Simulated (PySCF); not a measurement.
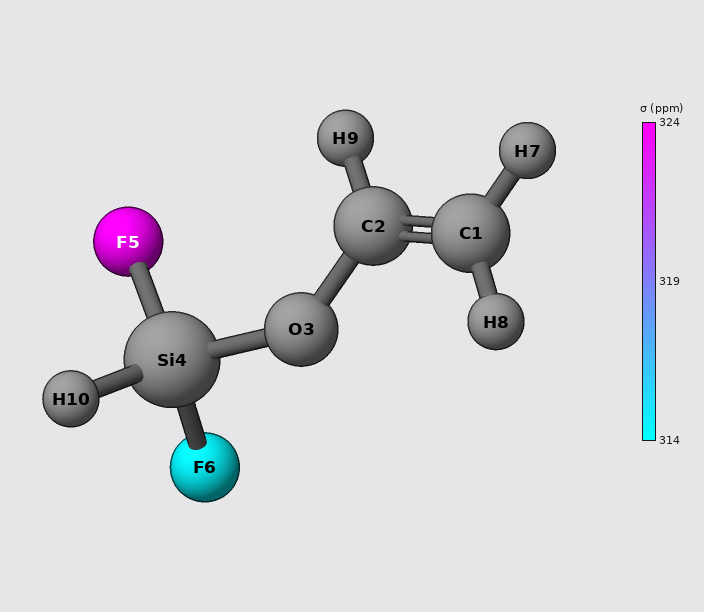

Atoms are coloured by their isotropic NMR shieldings (F only, the others grey). Geometry: an image of a reaction path computed with GFN2-xTB, not a minimum. Properties computed with GIAO PBE0/pcSseg-1 NMR shielding, non-relativistic, gas phase (PySCF 2.14.0).

List the isotropic NMR shieldings of the F atoms.

```csv
atom,σ (ppm)
F5,323.9
F6,314.3
```

Run time: the PBE0/pcSseg-1 NMR shielding run behind this (10 atoms in its input) took 22 s of wall time on one thread (processor not recorded).
